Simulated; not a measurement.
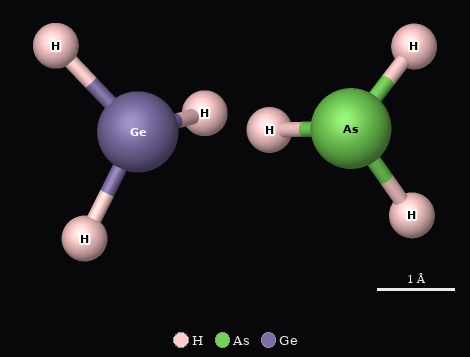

The input geometry (ball-and-stick view, seen at a tilt). Sticks mark near contacts.

**GeAsH6: nudged elastic band**

GeAsH6, multiplicity 2, computed with UKS BLYP/def2-SVP.

It belongs to a series of runs on one base structure; here: band between the two ends.

### Input
```yaml
crystal:
  periodic: [false, false, false]
  atoms:
    - { symbol: H, position_ang: [0.526533, -0.209869, 0.984328] }
    - { symbol: As, position_ang: [1.618351, -0.023295, 2.079734] }
    - { symbol: Ge, position_ang: [-1.353776, -0.299564, -1.228272] }
    - { symbol: H, position_ang: [1.498256, 1.515051, 1.988957] }
    - { symbol: H, position_ang: [2.73995, -0.034623, 1.016178] }
    - { symbol: H, position_ang: [-2.810588, -0.235653, -0.668005] }
    - { symbol: H, position_ang: [-1.082206, 0.922045, -2.16239] }
    - { symbol: H, position_ang: [-1.136421, -1.634094, -2.010431] }
magnetization:
  spin_polarized: true
  initial_magnetization: 1
basis:
  gaussian: { orbitals: def2-SVP }
hamiltonian:
  xc: blyp
neb:
  order_check: false
  images: 5
  f_tol: 0.03
  max_iterations: 60
  final_atoms:
    - { symbol: H, position_ang: [-0.38951079, -0.30893008, 0.09911262] }
    - { symbol: As, position_ang: [2.04388921, 0.0670022, 2.41582915] }
    - { symbol: Ge, position_ang: [-1.32844153, -0.32970551, -1.13787701] }
    - { symbol: H, position_ang: [1.68975908, 1.55189015, 2.14444435] }
    - { symbol: H, position_ang: [2.90546583, 0.02913668, 1.12729502] }
    - { symbol: H, position_ang: [-2.80502021, -0.25617545, -0.66796806] }
    - { symbol: H, position_ang: [-1.01292628, 0.88807269, -2.04568658] }
    - { symbol: H, position_ang: [-1.10311631, -1.64129268, -1.93505049] }
  initial_path:
    images:
      - { positions_ang: [[0.526533, -0.209869, 0.984328], [1.618351, -0.023295, 2.079734], [-1.353776, -0.299564, -1.228272], [1.498256, 1.515051, 1.988957], [2.73995, -0.034623, 1.016178], [-2.810588, -0.235653, -0.668005], [-1.082206, 0.922045, -2.16239], [-1.136421, -1.634094, -2.010431]] }
      - { positions_ang: [[0.40743378, -0.21464758, 0.83938104], [1.58357506, -0.03126686, 2.04922458], [-1.27360347, -0.28964188, -1.142426], [1.4550718, 1.48929738, 1.93431461], [2.6779854, -0.0348796, 0.97966584], [-2.72790287, -0.22753913, -0.62771791], [-1.03417938, 0.90610113, -2.0898044], [-1.08828132, -1.59742545, -1.94253875]] }
      - { positions_ang: [[0.28833455, -0.21942615, 0.69443409], [1.54879912, -0.03923872, 2.01871516], [-1.19343095, -0.27971976, -1.05658], [1.4118876, 1.46354375, 1.87967221], [2.6160208, -0.03513621, 0.94315367], [-2.64521773, -0.21942527, -0.58743083], [-0.98615276, 0.89015727, -2.0172188], [-1.04014164, -1.5607569, -1.8746465]] }
      - { positions_ang: [[0.16923533, -0.22420473, 0.54948713], [1.51402319, -0.04721059, 1.98820573], [-1.11325842, -0.26979764, -0.970734], [1.36870341, 1.43779013, 1.82502982], [2.5540562, -0.03539281, 0.90664151], [-2.5625326, -0.2113114, -0.54714374], [-0.93812613, 0.8742134, -1.9446332], [-0.99200196, -1.52408835, -1.80675425]] }
      - { positions_ang: [[-0.01701338, -0.25244651, 0.39936229], [1.69064519, -0.00913966, 2.13074687], [-1.18498613, -0.28976693, -1.02644833], [1.47572197, 1.47582347, 1.93150133], [2.67119274, -0.01388298, 0.98019268], [-2.64336181, -0.22626608, -0.58741851], [-0.96305952, 0.87883316, -1.97831766], [-1.02904008, -1.56315646, -1.84951966]] }
      - { positions_ang: [[-0.20326208, -0.2806883, 0.24923745], [1.8672672, 0.02893127, 2.27328801], [-1.25671383, -0.30973622, -1.08216267], [1.58274053, 1.51385681, 2.03797284], [2.78832929, 0.00762685, 1.05374385], [-2.72419101, -0.24122077, -0.62769328], [-0.9879929, 0.88345292, -2.01200212], [-1.0660782, -1.60222457, -1.89228508]] }
      - { positions_ang: [[-0.38951079, -0.30893008, 0.09911262], [2.04388921, 0.0670022, 2.41582915], [-1.32844153, -0.32970551, -1.13787701], [1.68975908, 1.55189015, 2.14444435], [2.90546583, 0.02913668, 1.12729502], [-2.80502021, -0.25617545, -0.66796806], [-1.01292628, 0.88807269, -2.04568658], [-1.10311631, -1.64129268, -1.93505049]] }
```

Run on 2 threads of Arm Neoverse V1, 24 GiB of memory available, shared host.

Command:
```bash
dft run input.yaml --threads 2 --pin off --max-ram 3072MiB --backend cpu --events-out ev --progress --plain --runs-dir out
```

### Output
```
Engine: dft, aarch64-unknown-linux-gnu
Functional definition: BLYP
  parameter beta = 0.0042
  parameter a = 0.04918
  parameter b = 0.132
  parameter c = 0.2533
  parameter d = 0.349
  exchange = b88_x(beta = beta)
  correlation = lyp_c(a = a, b = b, c = c, d = d)
1062 factors; their error is unknown
mean field evaluation 1: about -117441.6836 eV, gradient 1.9e1 eV
mean field evaluation 2: about -117442.2183 eV, gradient 1.9e1 eV
mean field evaluation 4: about -117443.0422 eV, gradient 3.1e-1 eV
mean field evaluation 8: about -117442.9715 eV, gradient 6.8e-2 eV
mean field evaluation 16: about -117442.9716 eV, gradient 2.2e-5 eV
mean field -117442.97158686 eV, -4315.9496001119 hartree, gradient 2.2e-5 eV, S^2 0.750928; 0 other end points of the search recorded, 0 dependent functions left out
the calculation of the forces begins
reference -117442.97195231 eV, -4315.9496135418 hartree; 36, 35 occupied and 58, 59 virtual orbitals, 1062 factors
1062 factors; their error is unknown
mean field evaluation 32: about -117443.3560 eV, gradient 4.1e-5 eV
mean field -117443.35597705 eV, -4315.9637261907 hartree, gradient 4.1e-5 eV, S^2 0.752079; 0 other end points of the search recorded, 0 dependent functions left out
[... from here on the field's lines of each further geometry are left out, up to the last ...]
NEB iter   1: max|band force component| = 1.591e0 eV/Å  barrier→ = 0.2524 eV  barrier← = 0.6368 eV  Δτ_max = 0.2000 Å  (190 SCF iters)
NEB iter   2: max|band force component| = 5.531e-1 eV/Å  barrier→ = 0.0014 eV  barrier← = 0.3858 eV  Δτ_max = 0.1073 Å  (144 SCF iters)
NEB iter   3: max|band force component| = 2.338e-1 eV/Å  barrier→ = -0.0013 eV  barrier← = 0.3831 eV  CI = image 1  Δτ_max = 0.0820 Å  (132 SCF iters)
NEB iter   4: max|band force component| = 1.265e-1 eV/Å  barrier→ = -0.0004 eV  barrier← = 0.3839 eV  CI = image 1  Δτ_max = 0.0486 Å  (133 SCF iters)
NEB iter   5: max|band force component| = 1.878e-1 eV/Å  barrier→ = -0.0004 eV  barrier← = 0.3840 eV  CI = image 1  Δτ_max = 0.0240 Å  (122 SCF iters)
NEB iter   6: max|band force component| = 3.939e-2 eV/Å  barrier→ = -0.0003 eV  barrier← = 0.3841 eV  CI = image 1  Δτ_max = 0.0170 Å  (126 SCF iters)
the calculation of the forces begins
reference -117443.35359851 eV, -4315.9636387810 hartree; 36, 35 occupied and 58, 59 virtual orbitals, 1062 factors
1062 factors; their error is unknown
mean field -117442.97186516 eV, -4315.9496103390 hartree, gradient 2.0e-5 eV, S^2 0.750987; 1 other end points of the search recorded, 0 dependent functions left out
the calculation of the forces begins
reference -117442.97222749 eV, -4315.9496236544 hartree; 36, 35 occupied and 58, 59 virtual orbitals, 1062 factors
NEB iter   7: max|band force component| = 1.859e-2 eV/Å  barrier→ = -0.0003 eV  barrier← = 0.3841 eV  CI = image 1  Δτ_max = 0.0000 Å  (270 SCF iters)
```

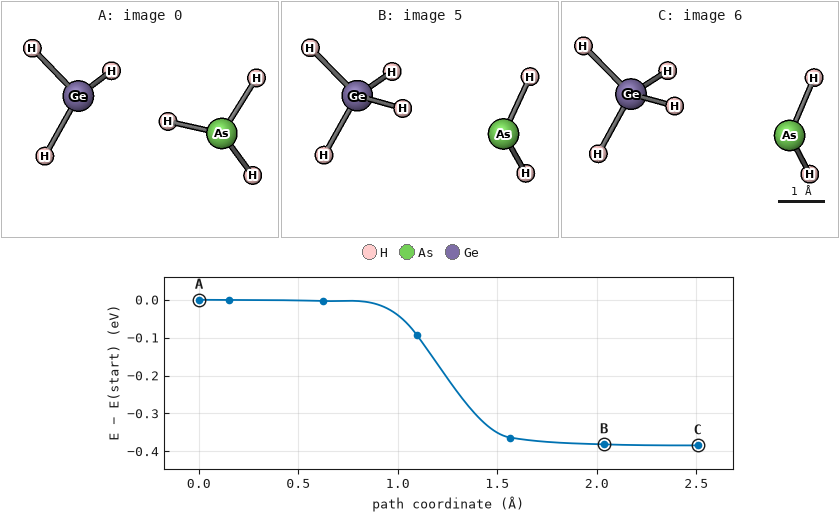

Images of the last band (counted from 0; ball-and-stick, seen at a tilt) above the energy along the path; the line is a cubic interpolation that uses the forces. No image lies above both ends; the end is 0.384 eV below the start. The path is 2.51 Å long. The band converged in 7 iterations.

```
Total energy: -117442.97222749 eV, -4315.9496236544 hartree
Atom 0 at     0.484025    -0.217315     0.946346 Å, force    -0.004369    -0.001417    -0.002078 eV/Å
Atom 1 at     1.580363    -0.030710     2.043149 Å, force     0.004366     0.001074     0.002718 eV/Å
Atom 2 at    -1.314482    -0.292487    -1.190766 Å, force     0.000227     0.000019     0.000388 eV/Å
Atom 3 at     1.461516     1.507932     1.954100 Å, force    -0.000809    -0.000083    -0.000505 eV/Å
Atom 4 at     2.701577    -0.041960     0.979048 Å, force    -0.001251    -0.000185    -0.001142 eV/Å
Atom 5 at    -2.772361    -0.228298    -0.632402 Å, force     0.000695     0.000220    -0.000360 eV/Å
Atom 6 at    -1.042542     0.929427    -2.124853 Å, force     0.000691    -0.000201     0.000630 eV/Å
Atom 7 at    -1.097997    -1.626591    -1.974524 Å, force     0.000449     0.000575     0.000349 eV/Å
Dipole moment:     0.023009     0.029151    -0.016861 e Å
this run last wrote the band of iteration 7 to [file]
```

### The last band as extended XYZ (Å, eV, eV/Å)
```
8
Properties=species:S:1:pos:R:3:forces:R:3 image=0 energy=-117442.97159
H     0.5265   -0.2099    0.9843   -0.0076  -0.0049  -0.0007
As    1.6184   -0.0233    2.0797    0.0019   0.0020  -0.0017
Ge   -1.3538   -0.2996   -1.2283   -0.0002   0.0000  -0.0002
H     1.4983    1.5151    1.9890    0.0012   0.0020   0.0015
H     2.7399   -0.0346    1.0162    0.0020   0.0001  -0.0002
H    -2.8106   -0.2357   -0.6680   -0.0015   0.0004   0.0022
H    -1.0822    0.9220   -2.1624    0.0022   0.0027  -0.0006
H    -1.1364   -1.6341   -2.0104    0.0019  -0.0023  -0.0003
8
Properties=species:S:1:pos:R:3:forces:R:3 image=1 energy=-117442.97186
H     0.4840   -0.2173    0.9463   -0.0044  -0.0014  -0.0021
As    1.5804   -0.0307    2.0431    0.0044   0.0011   0.0027
Ge   -1.3145   -0.2925   -1.1908    0.0002   0.0000   0.0004
H     1.4615    1.5079    1.9541   -0.0008  -0.0001  -0.0005
H     2.7016   -0.0420    0.9790   -0.0013  -0.0002  -0.0011
H    -2.7724   -0.2283   -0.6324    0.0007   0.0002  -0.0004
H    -1.0425    0.9294   -2.1249    0.0007  -0.0002   0.0006
H    -1.0980   -1.6266   -1.9745    0.0004   0.0006   0.0003
8
Properties=species:S:1:pos:R:3:forces:R:3 image=2 energy=-117442.97484
H     0.3587   -0.1990    0.7673   -0.0076  -0.0042  -0.0020
As    1.4480   -0.0609    1.9246    0.0012   0.0040  -0.0062
Ge   -1.1935   -0.2763   -1.0670   -0.0074   0.0032  -0.0133
H     1.3652    1.4823    1.8724   -0.0080  -0.0051  -0.0054
H     2.6012   -0.0676    0.8945   -0.0102  -0.0027  -0.0046
H    -2.6578   -0.2130   -0.5197    0.0224   0.0007   0.0038
H    -0.9329    0.9426   -2.0107    0.0031  -0.0088   0.0120
H    -0.9887   -1.6082   -1.8613    0.0065   0.0130   0.0156
8
Properties=species:S:1:pos:R:3:forces:R:3 image=3 energy=-117443.06364
H     0.1021   -0.2084    0.4602   -0.5077  -0.0173  -0.6105
As    1.4276   -0.0668    1.9090   -0.0480  -0.0240  -0.0231
Ge   -1.0822   -0.2690   -0.9396    0.2161   0.0231   0.2349
H     1.3526    1.4791    1.8559   -0.0269  -0.0058  -0.0300
H     2.5853   -0.0665    0.8804   -0.0297  -0.0021  -0.0290
H    -2.5728   -0.2107   -0.4556    0.1735   0.0065   0.1297
H    -0.8808    0.9273   -1.9314    0.1058  -0.0304   0.1602
H    -0.9317   -1.5850   -1.7788    0.1170   0.0501   0.1677
8
Properties=species:S:1:pos:R:3:forces:R:3 image=4 energy=-117443.33528
H    -0.1353   -0.2395    0.2183   -0.0540  -0.0080  -0.0550
As    1.6500   -0.0282    2.1198    0.0489   0.0092   0.0476
Ge   -1.1340   -0.2794   -0.9873   -0.0090  -0.0029  -0.0065
H     1.3903    1.4827    1.8901    0.0075   0.0003   0.0056
H     2.6173   -0.0550    0.9088    0.0061   0.0026   0.0062
H    -2.5880   -0.2130   -0.4504   -0.0059  -0.0001   0.0027
H    -0.8694    0.9310   -1.9212    0.0049   0.0048   0.0011
H    -0.9309   -1.5987   -1.7780    0.0015  -0.0059  -0.0018
8
Properties=species:S:1:pos:R:3:forces:R:3 image=5 energy=-117443.35324
H    -0.2648   -0.2779    0.1571   -0.0007  -0.0011   0.0009
As    1.8426    0.0188    2.2646    0.0106   0.0029   0.0093
Ge   -1.2313   -0.3057   -1.0614   -0.0120  -0.0012  -0.0148
H     1.5436    1.5199    2.0178    0.0023   0.0002   0.0026
H     2.7638   -0.0103    1.0180    0.0022   0.0001   0.0023
H    -2.6973   -0.2344   -0.5585    0.0003  -0.0005  -0.0015
H    -0.9383    0.9098   -1.9801   -0.0010  -0.0018   0.0011
H    -1.0182   -1.6203   -1.8574   -0.0017   0.0013   0.0001
8
Properties=species:S:1:pos:R:3:forces:R:3 image=6 energy=-117443.35598
H    -0.3895   -0.3089    0.0991    0.0014  -0.0002   0.0013
As    2.0439    0.0670    2.4158   -0.0036  -0.0005  -0.0029
Ge   -1.3284   -0.3297   -1.1379   -0.0014  -0.0001  -0.0015
H     1.6898    1.5519    2.1444    0.0019   0.0010   0.0016
H     2.9055    0.0291    1.1273    0.0021   0.0004   0.0012
H    -2.8050   -0.2562   -0.6680    0.0001  -0.0002   0.0004
H    -1.0129    0.8881   -2.0457   -0.0003  -0.0002   0.0000
H    -1.1031   -1.6413   -1.9350   -0.0002  -0.0002   0.0000
```

### Key numbers

```csv
quantity,value
outcome,converged
"highest image above the start",0.000 eV
"highest image above the end",0.384 eV
wall time,81 s (CPU time 2.6 min)
peak memory,0.17 GiB
```

### Remarks

Whether the highest image is a saddle point, and of what order, was not checked.
